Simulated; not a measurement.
## Electronic structure of AlClH4Si2 in real space

Input file:

```
crystal:
  periodic: [false, false, false]
  atoms:
    - {symbol: Al, position_ang: [-1.553203, 0.503639, -1.245257]}
    - {symbol: Cl, position_ang: [-0.172482, 1.952352, -0.523307]}
    - {symbol: Si, position_ang: [-3.539211, 1.405686, 1.825499]}
    - {symbol: Si, position_ang: [-3.213896, -0.158383, 0.342758]}
    - {symbol: H, position_ang: [-4.681482, 1.465368, 2.799689]}
    - {symbol: H, position_ang: [-2.431560, 2.350274, 2.184186]}
    - {symbol: H, position_ang: [-4.442088, -0.962997, 0.010915]}
    - {symbol: H, position_ang: [-1.346800, -0.043801, -2.726432]}
basis:
  gaussian: {orbitals: def2-TZVPD}
hamiltonian: {xc: pbe0}
output: {forces: true, orbitals: {seedname: orbitals}}
```

Launched as:

```sh
dft run input.yaml --threads 1 --pin off --max-ram 2610MiB --events-out events.jsonl --progress --plain --runs-dir runs
```

Geometry: PBE-D3(BJ)/def2-SVP.

Computed with isolated molecule in a Gaussian basis; Kohn-Sham density functional theory, functional PBE0.

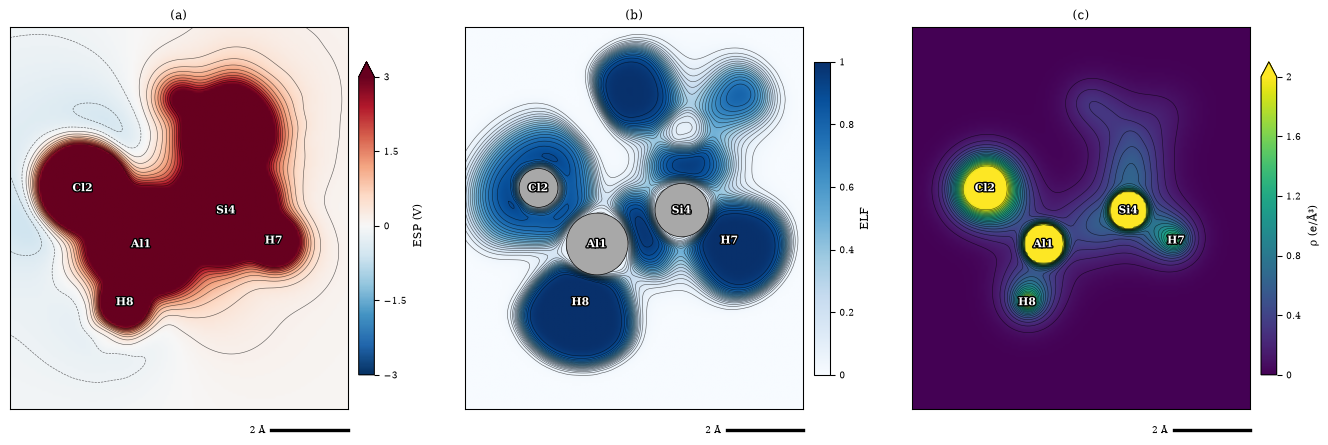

Figure 1. (a) electrostatic potential; (b) electron localisation function; (c) total electron density on the plane of atoms Cl2, Al1 and H8. Grey discs cover the atomic cores in the ELF map.

Interpret the plot.

The plane passes through Al, Cl, Si and H nuclei. Al–Cl (2.13 Å): ρ at the midpoint is about 0.7 e/Å³; the ELF peaks at about 0.85 in the valence shell of Cl, 0.9 Å from its nucleus, and is about 0.80 at the midpoint. Al–Si (2.39 Å): the density is about 0.5 e/Å³ at the midpoint; the ELF peaks at about 0.95 between the atoms; a covalent bond. Si–H (1.51 Å): ρ at the midpoint is about 0.77 e/Å³; the ELF climbs to about 1 towards the hydrogen, as it does in any bond to H. Al–H (1.59 Å): the density is about 0.55 e/Å³ at the midpoint; the ELF climbs to about 1 towards the hydrogen. The ELF also peaks beside Cl2, away from the bonds: lone-pair regions. In this plane, outside the dense part of the molecule, the potential is most negative (−0.6 V) near Cl2.

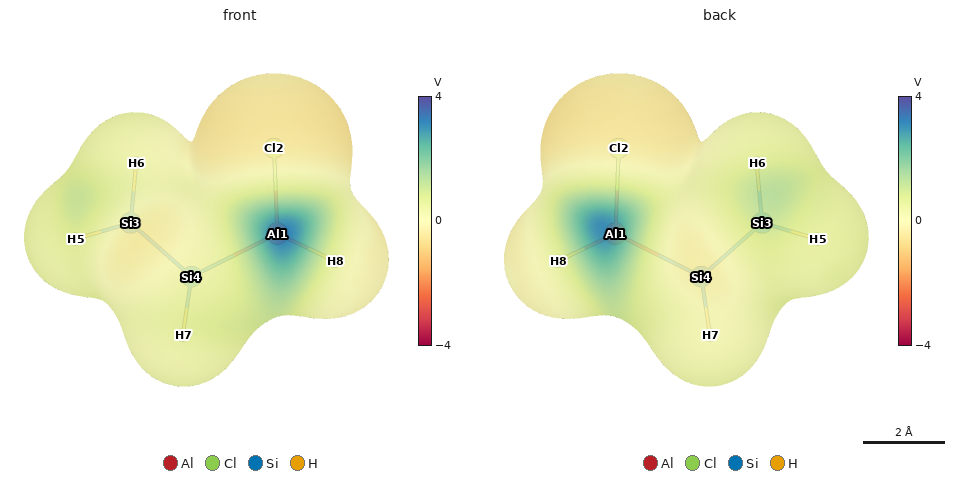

Figure 2. The molecular electrostatic potential painted on the density surface at 0.002 e/bohr³, seen from the front and from behind; the colour scale runs from red (negative) to blue (positive).

Describe the electrostatic potential map.

The most negative region (about −0.6 V) lies over Cl2, the most positive (about +3.0 V) over Al1.

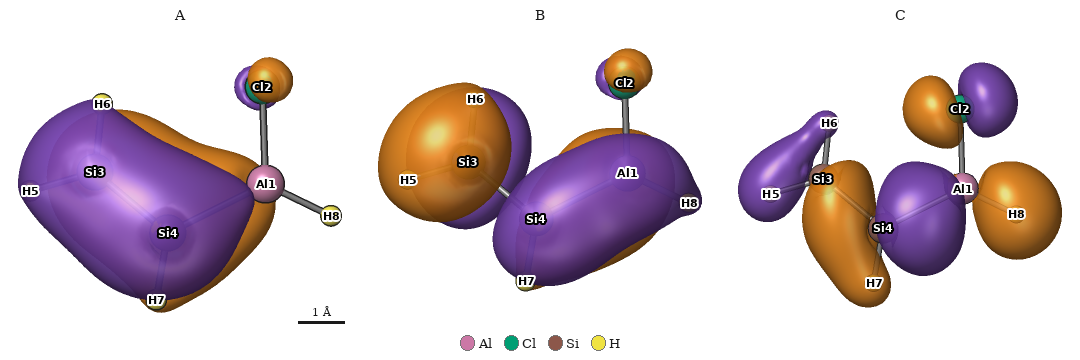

Figure 3. Three frontier orbitals at ±0.06 Å⁻³ᐟ² (orange and purple are the two phases), in no order.

Order the three orbitals by energy and name them.

C is the HOMO−1 (−7.96 eV). Its weight (Hirshfeld) is mainly on Si4 (about 35 %), Al1 (about 20 %), H8 (about 15 %), Cl2 (about 15 %) and Si3 (about 10 %). A is the HOMO (−6.35 eV). Its weight (Hirshfeld) is mainly on Si4 (about 45 %), Si3 (about 40 %) and Al1 (about 10 %); π-bonding across Si4–Si3. B is the LUMO (−2.71 eV). By Hirshfeld shares it lies mainly on Si3 (about 40 %), Si4 (about 25 %) and Al1 (about 25 %).

What is the HOMO–LUMO gap?

3.64 eV between the orbital energies.

Run time: the run behind this (8 atoms in its input) took 31 s on one thread of AMD EPYC (Zen 3). The host was shared with other jobs. The program was a development build.
